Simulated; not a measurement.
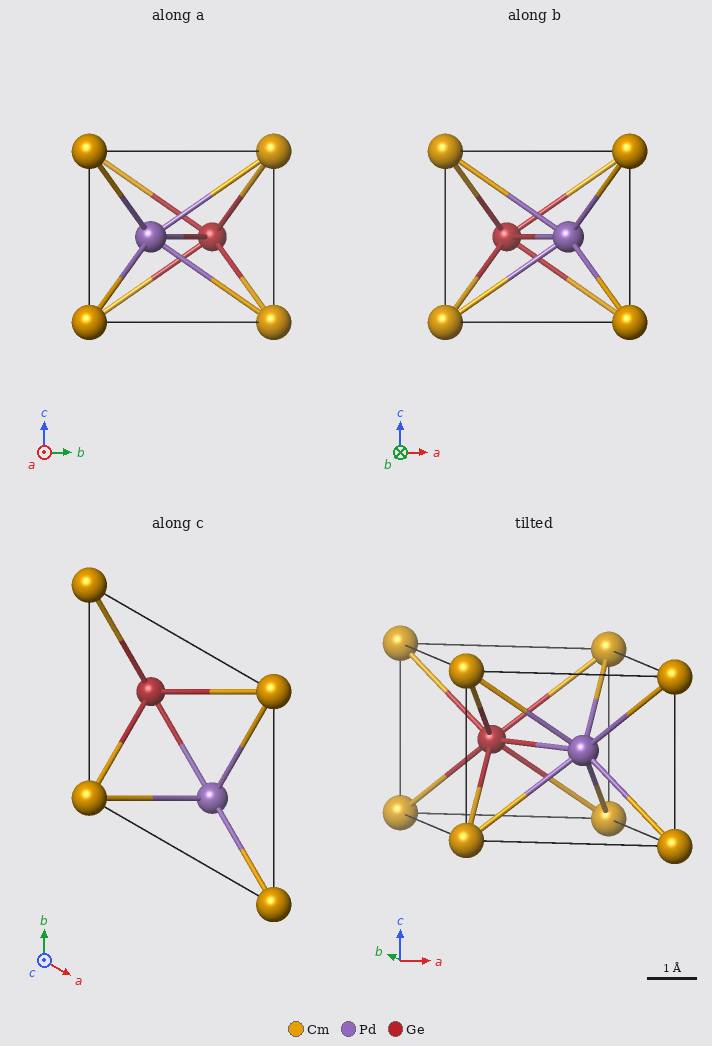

View along the a axis, along the b axis, along the c axis and slightly off an axis, drawn as a ball-and-stick model. The wireframe shows the conventional unit cell.

Lattice parameters: a = 4.4116 Å, b = 4.4116 Å, c = 3.5441 Å, α = 90.000°, β = 90.000°, γ = 120.000°.

Set out the cell and atoms as a CIF in P1 with every atom of the cell.

Answer.
```cif
data_structure
_symmetry_space_group_name_H-M 'P 1'
_symmetry_Int_Tables_number 1
_cell_length_a 4.4116
_cell_length_b 4.4116
_cell_length_c 3.5441
_cell_angle_alpha 90.000
_cell_angle_beta 90.000
_cell_angle_gamma 120.000
_cell_volume 59.73
loop_
_atom_site_label
_atom_site_type_symbol
_atom_site_fract_x
_atom_site_fract_y
_atom_site_fract_z
_atom_site_occupancy
Cm1 Cm 0.0000 0.0000 0.0000 1
Pd1 Pd 0.6667 0.3333 0.5000 1
Ge1 Ge 0.3333 0.6667 0.5000 1
```

Starting structure: a structure type filled with these elements by a generator (whether the compound takes this form wasn't checked). It was relaxed at fixed volume with DFT PBEsol, scalar-relativistic, plane waves, PAW.

Time and hardware: a run of the PBEsol fixed-volume relaxation behind this (3 atoms in its input) took 23 s of wall time on 4 threads of Intel Xeon 6975P-C (Granite Rapids), with a peak memory of 0.63 GiB. The host was shared with other jobs. The program was a development build.
